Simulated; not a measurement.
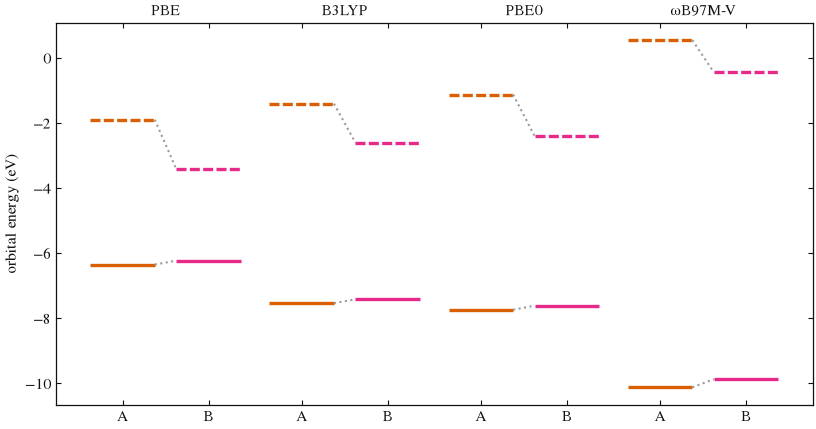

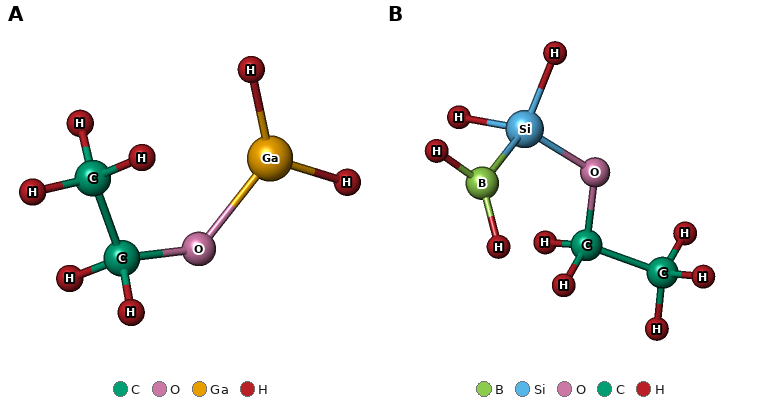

One change: A, C₂H₇GaO (SMILES CC[O][GaH2]), becomes B, C₂H₉BOSi (SMILES B[SiH2]OCC). GaH₂ on O is replaced by BSiH₄ (bound through Si). HOMO (solid) and LUMO (dashed) computed in def2-TZVPP at PBE0-D4/def2-TZVP geometries, both minima by their frequencies, gas phase. Empty levels above zero depend strongly on the basis.

Question: What does the change do to HOMO and LUMO?

Answer: PBE: the HOMO rises by 0.12 eV, the LUMO falls by 1.51 eV, and the separation goes from 4.45 to 2.82 eV. B3LYP: the HOMO rises by 0.12 eV, the LUMO falls by 1.20 eV, and the separation goes from 6.13 to 4.81 eV. PBE0: the HOMO rises by 0.12 eV, the LUMO falls by 1.28 eV, and the separation goes from 6.61 to 5.21 eV. ωB97M-V: the HOMO rises by 0.25 eV, the LUMO falls by 0.99 eV, and the separation goes from 10.67 to 9.43 eV.

Question: Do the functionals agree on the effect?

Answer: They agree on the direction for both levels; the HOMO shift lies between 0.12 and 0.25 eV and the LUMO shift between −1.51 and −0.99 eV, while the separations themselves differ by up to 6.6 eV between functionals.

Note: one conformer of each flexible molecule.
